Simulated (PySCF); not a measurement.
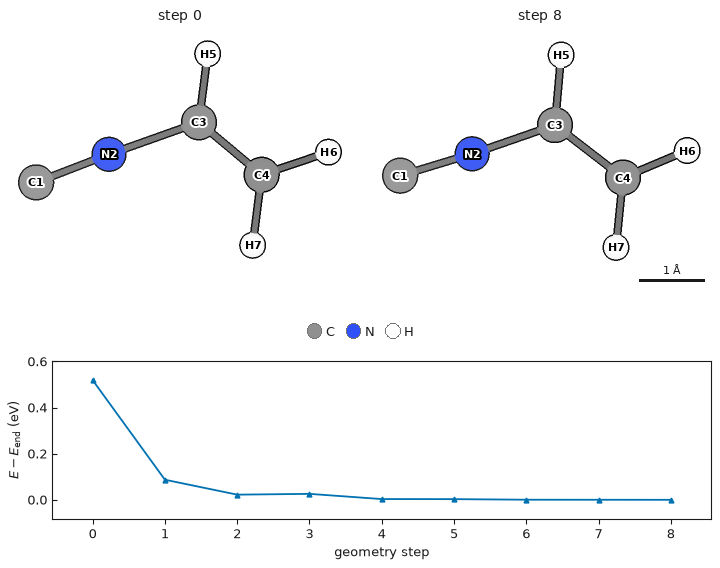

First and last geometry of a relaxation of C₃H₃N, with the history of the run. Style: ball-and-stick. Shown face on.

The start comes from MMFF94s. Its atoms were then displaced at random by about 0.03 Å.

Theory: PySCF 2.14.0, density-fitted response routines, PBE0-D3(BJ)/def2-SVP geometry optimisation, gas phase. 

**What do the curves and the structures tell?**

It converged. C1 moves most after the best rigid fit: 0.12 Å. By element the largest moves are C 0.12 Å, H 0.11 Å, N 0.07 Å. Near-neighbour distances that change, for instance: N2–C3 1.491 → 1.372 Å, C3–C4 1.284 → 1.335 Å, C1–N2 1.215 → 1.177 Å, C4–H7 1.117 → 1.092 Å. Among the angles between lasting bonds that change: N2–C3–H5 117.5° → 114.5°, H6–C4–H7 116.0° → 118.8°, N2–C3–C4 121.2° → 123.4°. After 8 geometry steps the energy has fallen by 0.519 eV. The run took 8.1 s on 1 thread of Intel(R) Xeon(R) 6975P-C, with other jobs on the host.

| step | E − E(0), eV |
| --- | --- |
| 0 | 0.0000 |
| 1 | -0.4320 |
| 2 | -0.4968 |
| 3 | -0.4933 |
| 4 | -0.5159 |
| 5 | -0.5162 |
| 6 | -0.5187 |
| 7 | -0.5189 |
| 8 | -0.5192 |
